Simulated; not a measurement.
# Relaxation around Si on the Ga site in GaAs

Si on the Ga site in GaAs, a crystal with space group F4̄3m: charge state +1, in a supercell of 54 atoms. The atoms were relaxed with r²SCAN.

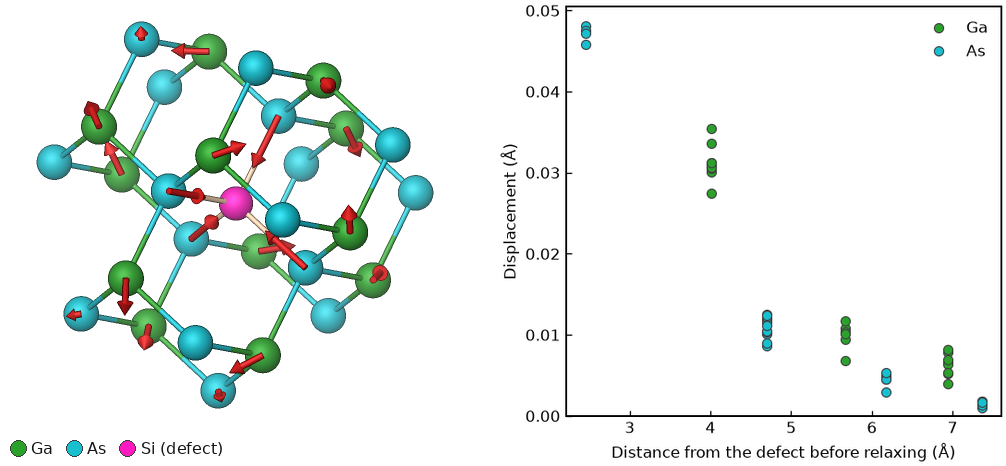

Left: the surroundings of the defect before relaxing, with arrows 31 times as long as the displacements. Right: how far each other atom moves.

The nearest neighbours of the Si atom are four As. Their distance from it shrinks from 2.45 to 2.41 Å on average. The largest displacement of another atom is 0.05 Å; beyond 6.0 Å, half the shortest distance between a defect and its periodic image, no atom moves by more than 0.01 Å.

Cost of the run (relaxation of atoms, r2SCAN, Ga26SiAs27, 54 atoms, charge +1, k-mesh 2×2×2, cutoff 500 eV): 14 min of wall time on 4 threads of Arm Neoverse V2, shared host.
